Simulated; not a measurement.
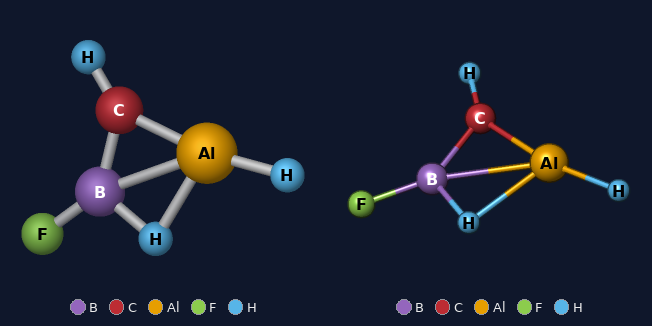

Figure made from data computed with an electronic-structure code.

The same structure drawn twice, from different directions.

Q: Count the atoms of each element.

A: CH3AlBF, 7 atoms: 1 carbon, 3 hydrogen, 1 aluminium, 1 boron and 1 fluorine.

Q: How many sets of symmetry-equivalent atoms are there?

A: 7: 1 B, 1 C, 1 Al, 1 F, 1 H, 1 H, 1 H.

Q: What is the point group of this geometry?

A: Cs.

Time and hardware: the run behind this (7 atoms in its input) took 21 s of wall time on 2 threads of Arm Neoverse V2. The host was shared with other jobs. The program was a development build.
